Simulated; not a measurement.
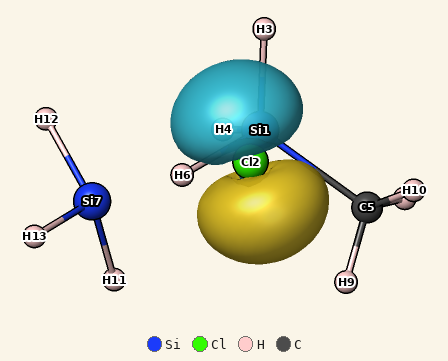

Figure. CH₆Si···Cl···H₃Si. The HOMO−1 at ±0.2 Å⁻³ᐟ² (yellow and cyan are the two phases), seen from one side.

A transition-state structure; geometry: PBE0-D4/def2-TZVP.

Level of theory: RKS PBE0-D4/def2-TZVPP.

The calculation's input:

```
crystal:
  periodic: [false, false, false]
  atoms:
    - {symbol: Si, position_ang: [0.152799, -0.732329, -0.365325]}
    - {symbol: Cl, position_ang: [2.259660, 0.156191, 0.989824]}
    - {symbol: H, position_ang: [1.162566, -1.395065, -1.208651]}
    - {symbol: H, position_ang: [-1.064950, -0.593984, -1.248682]}
    - {symbol: C, position_ang: [-0.453674, -1.468154, 1.222827]}
    - {symbol: H, position_ang: [0.934898, 0.748348, -0.000000]}
    - {symbol: Si, position_ang: [-0.174984, 1.755042, -0.883128]}
    - {symbol: H, position_ang: [-1.258086, -2.178102, 1.011239]}
    - {symbol: H, position_ang: [-0.848048, -0.682591, 1.870987]}
    - {symbol: H, position_ang: [0.364198, -1.958174, 1.748864]}
    - {symbol: H, position_ang: [-1.538202, 1.834906, -0.310352]}
    - {symbol: H, position_ang: [-0.178941, 1.589946, -2.353906]}
    - {symbol: H, position_ang: [0.642764, 2.923766, -0.473697]}
basis:
  gaussian: {orbitals: def2-TZVPP}
hamiltonian: {xc: pbe0, dispersion: d4}
output: {orbitals: {seedname: orbitals}}
```

Launched as:

```sh
dft run in.yaml --threads 8 --pin off --events-out ev --progress --plain --max-ram 19148MiB
```

Describe this orbital and give its energy.

Answer. Its weight (Hirshfeld) is mainly on Cl2 (about 90 %); largely a lone pair of Cl2. Its energy is −7.72 eV.

Timing: the PBE0-D4/def2-TZVPP run behind this (13 atoms in its input) needed 1.8 s on 8 threads of Intel Xeon Platinum 8375C. The host was shared, and the program was a development build.
